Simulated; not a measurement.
# Dielectric response of BN (10-10) films, part 2 of 5

Aim: the electronic and static ε of wurtzite BN (10-10) from films of several thicknesses in a field.

Plane-wave DFT, PBE, built-in PAW (the session's first sound run).

So far. Step 2 (Relaxation, 12 atoms, units 3): The gap is 3.64 eV, with the valence edge 6.08 eV and the conduction edge 2.44 eV under the upper vacuum level.

## Step 3: The relaxed film, single point, 12 atoms, units 3

The film was relaxed beforehand; a single point on the relaxed positions gives its levels and potential.

input.yaml

```yaml
crystal:
  lattice:
    - [2.55, 0.0, 0.0]
    - [0.0, 4.22, 0.0]
    - [0.0, 0.0, 23.1528511525]
  atoms:
    - { symbol: B, position: [0.0, 0.0281647682, 0.3977094681] }
    - { symbol: "N", position: [0.0, 0.3569273137, 0.3904829239] }
    - { symbol: B, position: [0.5, 0.4963804752, 0.4134835267] }
    - { symbol: "N", position: [0.5, 0.866553305, 0.4143944176] }
    - { symbol: B, position: [0.5, 0.0045894892, 0.486467113] }
    - { symbol: "N", position: [0.5, 0.3723846197, 0.4856814694] }
    - { symbol: B, position: [0.0, 0.5045894877, 0.5135328891] }
    - { symbol: "N", position: [0.0, 0.8723846135, 0.51431853] }
    - { symbol: B, position: [0.0, -0.0036195148, 0.5865164738] }
    - { symbol: "N", position: [0.0, 0.3665533253, 0.5856055789] }
    - { symbol: B, position: [0.5, 0.52816479, 0.6022905314] }
    - { symbol: "N", position: [0.5, 0.8569273272, 0.6095170782] }
kpoints:
  mp_grid: { grid: [10, 6, 1] }
hamiltonian:
  xc: pbe
scf:
  occupations: { method: fixed }
  convergence: { dr2_threshold: 1.0e-09 }
efield:
  axis: 3
  dipole_correction: true
  ramp_position: 0.97
  ramp_width: 0.06
output:
  eigenvalues: true
  write_potential: true
  write_density: true
  volumetric_format: npy
```

Started as:

```bash
> dft run input.yaml --threads 4 --pin off --max-ram 8192MiB --backend cpu --events-out ev --progress --plain --runs-dir out
```

Numbers of over 12 decimals in the logs are rounded to 6 here.

Log:

```text
[...]
Crystal: 12 atoms, lattice volume = 249.148 Å³
Basis set: ecut = 420 eV, 4867 PW (Γ)
Bands: 36, of which v1, the nominal top of the filled ones, is band 24 counted from 1 (23 counted from 0)
Symmetry: 2 space group operations
k-points: 24 of 60 (time reversal used)
[...]
SCF iter   1: F=—  HF=-3250.960370 eV  |F-HF|=—  |Δ(HF+E_count)|=         —  Δρ=4.30e-3  dr2=5.23e-2  ethr=1.77e-3  p=0.000 e·Å  D=1.79e-8 V/Å  ΔV_dip=-0.00 eV  dr2_dipole=1.08e-9  V_vac-E_F(+/−)=5.72/5.72 eV  ⟨swp⟩=6.0  Hψ=4024  notcnv=0  defer=238
[...]
SCF iter   9: F=-3250.952025 eV  HF=-3250.952025 eV  |F-HF|=7.23e-11  |Δ(HF+E_count)|=  4.86e-10  Δρ=4.11e-7  dr2=2.91e-10  ethr=2.08e-12  p=0.000 e·Å  D=2.77e-7 V/Å  ΔV_dip=-0.00 eV  dr2_dipole=3.00e-13  V_vac-E_F(+/−)=6.08/6.08 eV  ⟨swp⟩=24.0  Hψ=6582  notcnv=0
SCF 1 converged in 9 iterations: F = -3250.952025 eV  dr2 = 2.91e-10
[...]
SCF converged after 9 iterations
Free energy (F): -3250.952025 eV
[...]
Internal energy: -3250.952025 eV  (E = F + TS)
E sigma→0 (E₀):  -3250.952025 eV
Fermi energy:    -1.142822 eV
Dipole field:    D = -0.000000 V/Å  (p = -0.000001 e·Å, saw-weighted, corrected)
Work function:   Φ+ = 6.0803 eV   Φ− = 6.0803 eV
[...]
--- Band table (eV; the first three rows and the last of 24) ---
  k-point 0: bands = [... 20 lower, -2.4950, -2.4603, -1.9538, -1.1428, 3.6443, 4.1307, 4.7882, 4.9254, ... 8 higher]
  k-point 1: bands = [... 20 lower, -2.8347, -2.5277, -2.1853, -1.2956, 3.6209, 4.1503, 4.8773, 5.0141, ... 8 higher]
  k-point 2: bands = [... 20 lower, -3.3690, -2.7470, -2.3031, -1.5637, 3.5754, 3.9881, 5.1960, 5.4588, ... 8 higher]
  k-point 23: bands = [... 20 lower, -4.3111, -4.3111, -2.3009, -2.3009, 2.4983, 2.4983, 5.9704, 5.9704, ... 8 higher]
```

It took 7.5 s on 4 threads of Arm Neoverse V1, shared host; peak memory 0.64 GiB; 29 s of CPU time.

This step gave:

| Item | Value |
| --- | --- |
| dipole along the normal | -5.28e-7 e·Å |

Running mean over 2.208 Å of the planar mean; the ramp of the sawtooth is left out. Table of electron's electrostatic potential energy less the highest filled level by z:

```csv
z (Å),electron's electrostatic potential energy less the highest filled level (eV)
4,6.08
5,6.08
6,6.07
7,5.86
8,1.49
9,-7.74
10,-9.41
11,-8.78
12,-8.90
13,-9.43
14,-8.24
15,-0.159
16,5.72
17,6.06
18,6.08
19,6.08
20,6.08
```

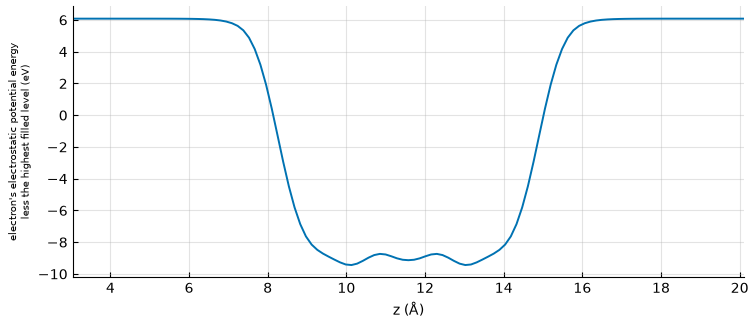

Electron's electrostatic potential energy less the highest filled level, plotted against z.

The gap is 3.64 eV, with the valence edge 6.08 eV and the conduction edge 2.44 eV under the upper vacuum level.

## Step 4: Single point, 12 atoms, units 3, field 0.1 V/Å

A sawtooth potential applies the field, turning back in the middle of the vacuum. With the dipole correction the typed value is the field outside the slab. The induced dipole is small, so the SCF threshold is tight.

Changes to input.yaml since step 3:

```diff
@@ -24,3 +24,3 @@
   occupations: { method: fixed }
-  convergence: { dr2_threshold: 1.0e-09 }
+  convergence: { dr2_threshold: 1.0e-10 }
 efield:
@@ -30,4 +30,4 @@
   ramp_width: 0.06
+  amplitude: 0.1
 output:
-  eigenvalues: true
   write_potential: true
```

Log:

```text
[...]
Crystal: 12 atoms, lattice volume = 249.148 Å³
Basis set: ecut = 420 eV, 4867 PW (Γ)
Bands: 36, of which v1, the nominal top of the filled ones, is band 24 counted from 1 (23 counted from 0)
Symmetry: 2 space group operations
k-points: 24 of 60 (time reversal used)
[...]
SCF iter   1: F=—  HF=-3258.664981 eV  |F-HF|=—  |Δ(HF+E_count)|=         —  Δρ=9.91e-2  dr2=2.31e1  ethr=3.10e-3  p=0.043 e·Å  D=3.13e-2 V/Å  ΔV_dip=-0.72 eV  dr2_dipole=4.79e-4  V_vac-E_F(+/−)=11.91/10.58 eV  ⟨swp⟩=5.3  Hψ=4323  notcnv=0  defer=237
[...]
SCF iter  13: F=-3250.953816 eV  HF=-3250.953816 eV  |F-HF|=6.50e-11  |Δ(HF+E_count)|=  2.63e-10  Δρ=1.34e-7  dr2=1.76e-11  ethr=1.00e-12  p=0.036 e·Å  D=2.60e-2 V/Å  ΔV_dip=-0.60 eV  dr2_dipole=3.42e-15  V_vac-E_F(+/−)=6.81/5.36 eV  ⟨swp⟩=25.8  Hψ=7377  notcnv=0
SCF 1 converged in 13 iterations: F = -3250.953816 eV  dr2 = 1.76e-11
[...]
SCF converged after 13 iterations
[...]
Free energy (F): -3250.953816 eV
[...]
Internal energy: -3250.953816 eV  (E = F + TS)
E sigma→0 (E₀):  -3250.953816 eV
Fermi energy:    -1.142317 eV
Dipole field:    D = 0.026009 V/Å  (p = 0.035811 e·Å, saw-weighted, corrected)
Work function:   not extracted (applied field tilts the vacuum); planar V_es + V_field profile in the machine report
[...]
--- Band table (eV; the first three rows and the last of 24) ---
  k-point 0: bands = [... 20 lower, -2.4964, -2.4596, -1.9530, -1.1423, 3.6020, 4.1324, 4.6402, 4.9773, ... 8 higher]
  k-point 1: bands = [... 20 lower, -2.8350, -2.5286, -2.1845, -1.2950, 3.5938, 4.1531, 4.7395, 5.0578, ... 8 higher]
  k-point 2: bands = [... 20 lower, -3.3695, -2.7461, -2.3046, -1.5627, 3.5587, 3.9997, 5.1620, 5.3824, ... 8 higher]
  k-point 23: bands = [... 20 lower, -4.3215, -4.3012, -2.3467, -2.2559, 2.4537, 2.5420, 5.9572, 5.9820, ... 8 higher]
```

The job ended after 8.9 s (4 threads; peak memory 0.62 GiB; 35 s of CPU time).

Numbers from this step:

* gap on the k-mesh: 3.596 eV
* dipole along the normal: 0.03581 e·Å

The dipole is 0.0358 e·Å, and the gap on the mesh 3.596 eV.

## Step 5: Atoms held, 12 atoms, units 3, field -0.1 V/Å

Changes to input.yaml since step 4:

```diff
@@ -30,3 +30,3 @@
   ramp_width: 0.06
-  amplitude: 0.1
+  amplitude: -0.1
 output:
```

Log:

```text
[...]
Crystal: 12 atoms, lattice volume = 249.148 Å³
Basis set: ecut = 420 eV, 4867 PW (Γ)
Bands: 36, of which v1, the nominal top of the filled ones, is band 24 counted from 1 (23 counted from 0)
Symmetry: 2 space group operations
k-points: 24 of 60 (time reversal used)
[...]
k-point 0: bands = [... 20 lower, -2.4964, -2.4596, -1.9530, -1.1423, 3.6020, 4.1324, 4.6406, 4.9774, ... 8 higher]
  k-point 1: bands = [... 20 lower, -2.8350, -2.5286, -2.1845, -1.2950, 3.5938, 4.1531, 4.7398, 5.0578, ... 8 higher]
  k-point 2: bands = [... 20 lower, -3.3695, -2.7461, -2.3046, -1.5627, 3.5587, 3.9997, 5.1621, 5.3825, ... 8 higher]
  k-point 23: bands = [... 20 lower, -4.3215, -4.3012, -2.3467, -2.2559, 2.4537, 2.5420, 5.9572, 5.9820, ... 8 higher]
[key lines of the parts left out:]
SCF converged after 13 iterations
Free energy (F): -3250.953816 eV
Fermi energy:    -1.142317 eV
Dipole field:    D = -0.026009 V/Å  (p = -0.035811 e·Å, saw-weighted, corrected)
```

Run time: 8.9 s. Hardware: 4 threads; peak memory 0.62 GiB; 35 s of CPU time.

The dipole is -0.0358 e·Å, and the gap on the mesh 3.596 eV.

## Step 6: Response with the atoms held, 12 atoms, units 3

This step: plane-wave DFT, PBE, built-in PAW; response to a field along the normal, atoms held.

The two fields give this film's response with the atoms held: the electronic part.

Numbers from this step:

| Item | Value |
| --- | --- |
| equivalent conductor thickness p/(ε₀AE) | 6.022 Å |
| distance between the outer atoms | 5.071 Å |
| thickness | 6.625 Å |

Local field over the applied field, running mean. From the potentials at -0.1 and 0.1 V/Å; running mean over 2.208 Å, taken twice. Local field over applied field against z:

```
z (Å)  local field over applied field
    5                           0.996
    6                           0.969
    7                           0.846
    8                           0.581
    9                           0.308
   10                           0.184
   11                           0.169
   12                           0.169
   13                           0.177
   14                           0.278
   15                           0.534
   16                           0.814
   17                           0.959
   18                           0.994
   19                           0.999
```

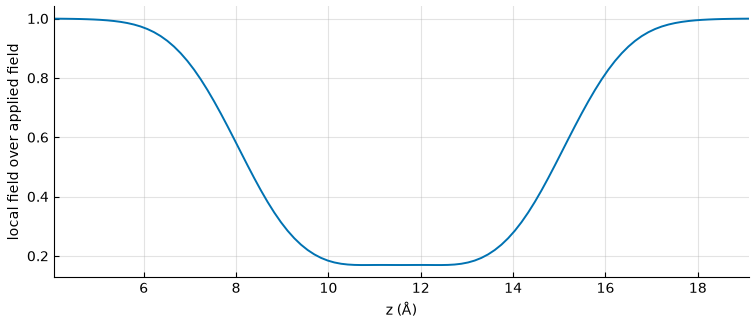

Local field over applied field, plotted against z.

The induced electron density oscillates, so the rows of the table below give means over windows of 1 Å about each position, cut where the curve ends. Its maxima inside the range that stand out by 2 % of the span (Å: e/Å³ per V/Å): 8.2: 0.00351, 11.3: 0.00217, 13.6: 0.00147. Its minima: 9.6: -0.00147, 11.9: -0.00217, 14.9: -0.00351.

Electrons, planar mean, per unit field. The induced electron density by z; means over each step:

| z (Å) | induced electron density (e/Å³ per V/Å) |
| --- | --- |
| 5 | 1.1e-5 |
| 6 | 1.0e-4 |
| 7 | 7.4e-4 |
| 8 | 0.00281 |
| 9 | 0.00133 |
| 10 | -6.6e-4 |
| 11 | 8.0e-4 |
| 12 | -8.1e-4 |
| 13 | 4.7e-4 |
| 14 | -7.0e-4 |
| 15 | -0.00297 |
| 16 | -9.6e-4 |
| 17 | -1.4e-4 |
| 18 | -1.5e-5 |
| 19 | -2.0e-6 |

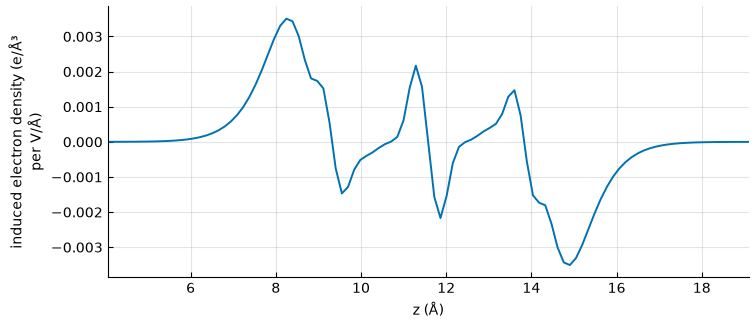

Induced electron density against z.

By hand: between -0.1 and 0.1 V/Å the dipole changes by 0.07162 e·Å, a slope of 0.3581 e·Å²/V. A perfect conductor of thickness t has p = ε₀AEt, so t = 180.95 × 0.3581 / 10.761 = 6.02 Å (e/ε₀ = 180.95 V·Å, A in Å²).

The induced dipole is that of a conductor 6.02 Å thick.

## Step 7: Field on, atoms free, 12 atoms, field 0.05 V/Å

This step: plane-wave DFT, PBE, built-in PAW.

Now the atoms may follow the field. A weak field makes forces of meV/Å to tens of meV/Å, so the force tolerance is set well below the usual one.

Changes to input.yaml since step 5:

```diff
@@ -30,3 +30,6 @@
   ramp_width: 0.06
-  amplitude: -0.1
+  amplitude: 0.05
+relax:
+  f_tol: 0.0006
+  max_steps: 70
 output:
```

Log:

```text
[...]
Crystal: 12 atoms, lattice volume = 249.148 Å³
Basis set: ecut = 420 eV, 4867 PW (Γ), exchange–correlation on 36×60×320 points (8 copies of the dense FFT grid, shifted against one another)
Bands: 36, of which v1, the nominal top of the filled ones, is band 24 counted from 1 (23 counted from 0)
Symmetry: 2 space group operations
k-points: 24 of 60 (time reversal used)
[...]
SCF iter   1: F=—  HF=-3258.663531 eV  |F-HF|=—  |Δ(HF+E_count)|=         —  Δρ=9.91e-2  dr2=2.31e1  ethr=3.10e-3  p=0.022 e·Å  D=1.56e-2 V/Å  ΔV_dip=-0.36 eV  dr2_dipole=1.16e-4  V_vac-E_F(+/−)=11.58/10.88 eV  ⟨swp⟩=5.3  Hψ=4323  notcnv=0  defer=237
[...]
SCF iter  13: F=-3250.952478 eV  HF=-3250.952478 eV  |F-HF|=4.37e-11  |Δ(HF+E_count)|=  3.00e-10  Δρ=1.36e-7  dr2=1.78e-11  ethr=1.00e-12  p=0.018 e·Å  D=1.30e-2 V/Å  ΔV_dip=-0.30 eV  dr2_dipole=7.23e-15  V_vac-E_F(+/−)=6.44/5.69 eV  ⟨swp⟩=8.2  Hψ=4685  notcnv=0
SCF 1 converged in 13 iterations: F = -3250.952478 eV  dr2 = 1.78e-11
[...]
relax step   1: F+E_penalty+E_count = -3250.95247753 eV  Δ(F+E_penalty+E_count) = +0.000e0 eV  max|allowed force component| = 2.259e-2 eV/Å  Δτ_max = 0.0000 Å  (13 SCF iters, accepted)
[...]
SCF iter   7: F=-3250.952513 eV  HF=-3250.952513 eV  |F-HF|=5.87e-11  |Δ(HF+E_count)|=  7.23e-11  Δρ=8.95e-8  dr2=1.46e-11  ethr=1.00e-12  p=0.019 e·Å  D=1.37e-2 V/Å  ΔV_dip=-0.32 eV  dr2_dipole=2.60e-14  V_vac-E_F(+/−)=6.43/5.69 eV  ⟨swp⟩=8.0  Hψ=4574  notcnv=0
SCF 2 converged in 7 iterations: F = -3250.952513 eV  dr2 = 1.46e-11
relax step   2: F+E_penalty+E_count = -3250.95251311 eV  Δ(F+E_penalty+E_count) = -3.558e-5 eV  max|allowed force component| = 1.150e-2 eV/Å  Δτ_max = 0.0005 Å  (7 SCF iters, accepted)
SCF iter   1: F=—  HF=-3250.952566 eV  |F-HF|=—  |Δ(HF+E_count)|=         —  Δρ=1.25e-4  dr2=5.12e-5  ethr=2.76e-6  p=0.019 e·Å  D=1.37e-2 V/Å  ΔV_dip=-0.32 eV  dr2_dipole=1.13e-5  V_vac-E_F(+/−)=6.43/5.69 eV  ⟨swp⟩=3.6  Hψ=1951  notcnv=0  defer=240
[...]
SCF iter   7: F=-3250.952529 eV  HF=-3250.952529 eV  |F-HF|=2.36e-11  |Δ(HF+E_count)|=  2.57e-10  Δρ=1.90e-7  dr2=3.88e-11  ethr=1.00e-12  p=0.020 e·Å  D=1.45e-2 V/Å  ΔV_dip=-0.33 eV  dr2_dipole=2.78e-13  V_vac-E_F(+/−)=6.43/5.70 eV  ⟨swp⟩=8.2  Hψ=4790  notcnv=0
SCF 3 converged in 7 iterations: F = -3250.952529 eV  dr2 = 3.88e-11
relax step   3: F+E_penalty+E_count = -3250.95252882 eV  Δ(F+E_penalty+E_count) = -1.571e-5 eV  max|allowed force component| = 2.438e-3 eV/Å  Δτ_max = 0.0009 Å  (7 SCF iters, accepted)
[...]
relax step   4: F+E_penalty+E_count = -3250.95252948 eV  Δ(F+E_penalty+E_count) = -6.624e-7 eV  max|allowed force component| = 1.228e-3 eV/Å  Δτ_max = 0.0003 Å  (6 SCF iters, accepted)
SCF iter   1: F=—  HF=-3250.952530 eV  |F-HF|=—  |Δ(HF+E_count)|=         —  Δρ=7.82e-6  dr2=1.57e-7  ethr=4.59e-9  p=0.020 e·Å  D=1.45e-2 V/Å  ΔV_dip=-0.34 eV  dr2_dipole=3.15e-9  V_vac-E_F(+/−)=6.43/5.70 eV  ⟨swp⟩=3.4  Hψ=2141  notcnv=0  defer=238
[...]
SCF iter   5: F=-3250.952530 eV  HF=-3250.952530 eV  |F-HF|=3.18e-12  |Δ(HF+E_count)|=  1.13e-10  Δρ=1.35e-7  dr2=2.95e-11  ethr=1.00e-12  p=0.020 e·Å  D=1.45e-2 V/Å  ΔV_dip=-0.34 eV  dr2_dipole=8.27e-13  V_vac-E_F(+/−)=6.43/5.70 eV  ⟨swp⟩=8.5  Hψ=4756  notcnv=0
SCF 5 converged in 5 iterations: F = -3250.952530 eV  dr2 = 2.95e-11
relax step   5: F+E_penalty+E_count = -3250.95252957 eV  Δ(F+E_penalty+E_count) = -9.042e-8 eV  max|allowed force component| = 5.455e-4 eV/Å  Δτ_max = 0.0001 Å  (5 SCF iters, accepted)
NSCF: frozen V_eff on 24 k-points
the search or the solves at the SCF's close may have found levels that the self-consistency loop had missed (the run counts none). By its estimate they hold under 1e-12 electrons; where the run keeps them, the occupations were computed again with them
[...]
SCF converged after 5 iterations
[...]
Free energy (F): -3250.952530 eV
[...]
Internal energy: -3250.952530 eV  (E = F + TS)
E sigma→0 (E₀):  -3250.952530 eV
Fermi energy:    -1.142602 eV
Dipole field:    D = 0.014499 V/Å  (p = 0.019964 e·Å, saw-weighted, corrected)
Work function:   not extracted (applied field tilts the vacuum); planar V_es + V_field profile in the machine report
[...]
--- Forces (eV/Å), atoms counted from 1 ---
  atom   1  B     -0.00000000     0.00035595    -0.00008972
  atom   2  N     -0.00000000    -0.00040439    -0.00008799
  atom   3  B     -0.00000000    -0.00013848    -0.00012075
  atom   4  N      0.00000000     0.00011036     0.00004452
  atom   5  B     -0.00000000     0.00010358    -0.00002092
  atom   6  N     -0.00000000    -0.00021539     0.00012157
  atom   7  B     -0.00000000    -0.00012472     0.00008301
  atom   8  N     -0.00000000     0.00028057     0.00008997
  atom   9  B     -0.00000000     0.00018746    -0.00002005
  atom  10  N      0.00000000    -0.00017493     0.00010044
  atom  11  B     -0.00000000    -0.00052663    -0.00004440
  atom  12  N     -0.00000000     0.00054545    -0.00005333
  max |Σ_I F_I| component: 2.35e-6 eV/Å
--- Band table (eV; the first three rows and the last of 24) ---
  k-point 0: bands = [... 20 lower, -2.4949, -2.4606, -1.9535, -1.1426, 3.6353, 4.1243, 4.7608, 4.9412, ... 8 higher]
  k-point 1: bands = [... 20 lower, -2.8342, -2.5280, -2.1850, -1.2955, 3.6152, 4.1454, 4.8495, 5.0241, ... 8 higher]
  k-point 2: bands = [... 20 lower, -3.3686, -2.7467, -2.3034, -1.5637, 3.5728, 3.9872, 5.1908, 5.4463, ... 8 higher]
  k-point 23: bands = [... 20 lower, -4.3155, -4.3071, -2.3090, -2.2924, 2.4894, 2.5074, 5.9632, 5.9771, ... 8 higher]
--- Relaxed structure (5 steps of the walk, 5 accepted, 0 SCFs on fresh bases) ---
  F+E_penalty+E_count = -3250.95252957 eV   max|allowed force component| = 5.455e-4 eV/Å
  atoms:
    - { symbol: B, position: [0, 0.027982, 0.397711] }
    - { symbol: N, position: [0, 0.356761, 0.390475] }
    - { symbol: B, position: [0.500000, 0.496191, 0.413519] }
    - { symbol: N, position: [0.500000, 0.866370, 0.414365] }
    - { symbol: B, position: [0.500000, 0.00460464, 0.486481] }
    - { symbol: N, position: [0.500000, 0.372394, 0.485663] }
    - { symbol: B, position: [0, 0.504600, 0.513549] }
    - { symbol: N, position: [0, 0.872389, 0.514297] }
    - { symbol: B, position: [0, -0.00343812, 0.586546] }
    - { symbol: N, position: [0, 0.366732, 0.585584] }
    - { symbol: B, position: [0.500000, 0.528343, 0.602306] }
    - { symbol: N, position: [0.500000, 0.857073, 0.609503] }
```

Wall time 21 s (4 threads); peak memory 0.59 GiB.

No atom moved by 0.005 Å in the relaxation.

This step gave:

* gap on the k-mesh: 3.632 eV
* dipole along the normal: 0.01996 e·Å

The relaxation took 5 steps and lowered the energy by 5.2e-5 eV; the largest force on the free atoms ends at 5.5e-4 eV/Å.

The dipole is 0.0200 e·Å, and the gap on the mesh 3.632 eV.

## Step 8: Field on, atoms free, 12 atoms, field -0.05 V/Å

The opposite sign, again from the field-free geometry; the difference of the two cancels what relaxes without a field.

Changes to input.yaml since step 7:

```diff
@@ -30,3 +30,3 @@
   ramp_width: 0.06
-  amplitude: 0.05
+  amplitude: -0.05
 relax:
```

Log:

```text
[...]
Crystal: 12 atoms, lattice volume = 249.148 Å³
Basis set: ecut = 420 eV, 4867 PW (Γ), exchange–correlation on 36×60×320 points (8 copies of the dense FFT grid, shifted against one another)
Bands: 36, of which v1, the nominal top of the filled ones, is band 24 counted from 1 (23 counted from 0)
Symmetry: 2 space group operations
k-points: 24 of 60 (time reversal used)
[...]
- { symbol: B, position: [0.500000, 0.00460015, 0.486451] }
    - { symbol: N, position: [0.500000, 0.372389, 0.485703] }
    - { symbol: B, position: [0, 0.504605, 0.513519] }
    - { symbol: N, position: [0, 0.872394, 0.514337] }
    - { symbol: B, position: [0, -0.00380906, 0.586481] }
    - { symbol: N, position: [0, 0.366370, 0.585635] }
    - { symbol: B, position: [0.500000, 0.527982, 0.602289] }
    - { symbol: N, position: [0.500000, 0.856761, 0.609525] }
[key lines of the parts left out:]
SCF converged after 5 iterations
Free energy (F): -3250.952530 eV
Fermi energy:    -1.142602 eV
Dipole field:    D = -0.014500 V/Å  (p = -0.019964 e·Å, saw-weighted, corrected)
```

Run time: 21 s. Hardware: 4 threads; peak memory 0.59 GiB; 82 s of CPU time.

No atom moved by 0.005 Å in the relaxation.

The relaxation took 5 steps and lowered the energy by 5.2e-5 eV; the largest force on the free atoms ends at 5.5e-4 eV/Å.

The dipole is -0.0200 e·Å, and the gap on the mesh 3.632 eV.

## Step 9: Response with the atoms relaxed, 12 atoms, units 3

This step: plane-wave DFT, PBE, built-in PAW; response to a field along the normal, atoms relaxed.

The two relaxed runs give the static response.

This step gave:

```yaml
equivalent_conductor_thickness_p_eps_0ae: 6.714 Å
```

Local field over the applied field, running mean. From the potentials at -0.05 and 0.05 V/Å; running mean over 2.208 Å, taken twice. The local field over applied field by z:

| z (Å) | local field over applied field |
| --- | --- |
| 5 | 0.996 |
| 6 | 0.970 |
| 7 | 0.848 |
| 8 | 0.559 |
| 9 | 0.229 |
| 10 | 0.0591 |
| 11 | 0.0538 |
| 12 | 0.0573 |
| 13 | 0.0523 |
| 14 | 0.187 |
| 15 | 0.505 |
| 16 | 0.816 |
| 17 | 0.960 |
| 18 | 0.995 |
| 19 | 0.999 |

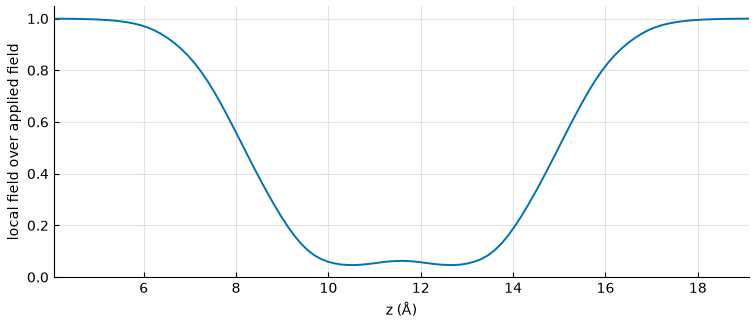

Local field over applied field against z.

The induced dipole is that of a conductor 6.71 Å thick.

(Part 2 of 5 ends here.)

[Logs are printed without paths, hosts, clocks, repeated set-up lines and the standing remarks that a program may print on its own settings, such as how far it seeks lower states.]

[Hosts, paths, dates, database ids (printed as entryN), source tags and the programs' standing remarks are cut or masked in the printed files.]

[Maps of the electrostatic potential energy from the program leave out the sawtooth potential of an applied field or a dipole correction, so their vacuum need not be flat; planar profiles and work functions include it.]
